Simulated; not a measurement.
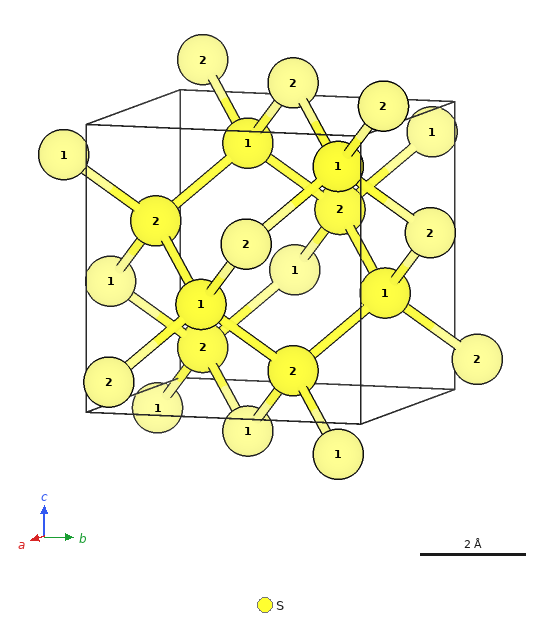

Fig. 1: The structure as given in the input (ball-and-stick view of the cell 4 times as large as that of the calculation, set on its symmetry axes, seen slightly off an axis; neighbours outside the cell are drawn fainter; atoms are numbered from 1 in the order of the input). Near neighbours in the crystal (not all of them lie inside the picture): S has 4 S at 2.40 Å.

**Single-point calculation of S**

S (2 atoms in the cell), set up with DFT, PBE, plane waves, PAW.

The structure was built on a prototype by a generator; it need not be a known phase.

Input
```yaml
crystal:
  lattice:
    - [0.0, 2.7698291284, 2.7698291284]
    - [2.7698291284, 0.0, 2.7698291284]
    - [2.7698291284, 2.7698291284, 0.0]
  atoms:
    - { symbol: S, position: [-0.125, -0.125, -0.125] }
    - { symbol: S, position: [0.125, 0.125, 0.125] }
kpoints:
  mp_grid: { grid: [9, 9, 9] }
scf:
  max_iter: 60
hamiltonian:
  xc: pbe
  pseudopotentials: { kind: paw }
output:
  forces: true
  stress: true
  eigenvalues: true
  efg: { contact_densities: true }
  populations: true
```

Hardware: 1 thread of Intel Xeon (Granite Rapids), 16 GiB of memory available, shared host.

Command:
```bash
dft run input.yaml --threads 1 --pin off --max-ram 2048MiB --backend cpu --events-out ev --progress --plain --runs-dir out
```

Log
```
Error: YAML parse error: `scf.occupations.method` is required: fixed only where the cell keeps a band gap throughout the run, explicit beside scf.occupations.values (under evaluate: without them), else a smearing such as fermi_dirac (scf.occupations.width is optional; its entry in the input reference gives the default)
```

Outcome

- outcome: refused by the program
- space group (tolerance 0.01 Å): Fd-3m (227)

What went wrong

This input holds a deliberate fault: no occupation method (`scf.occupations`). The program refused the input: “YAML parse error: `scf.occupations.method` is required: fixed only where the cell keeps a band gap throughout the run, explicit beside scf.occupations.values (under evaluate: without them), else a smearing such as fermi_dirac (scf.occupations.width is optional; its entry in the input reference gives the default)”

Timing: the run behind this (2 atoms in its input) lasted 0.02 s of wall time on one thread of Intel Xeon 6975P-C (Granite Rapids). The machine was shared, and the program was a development build.
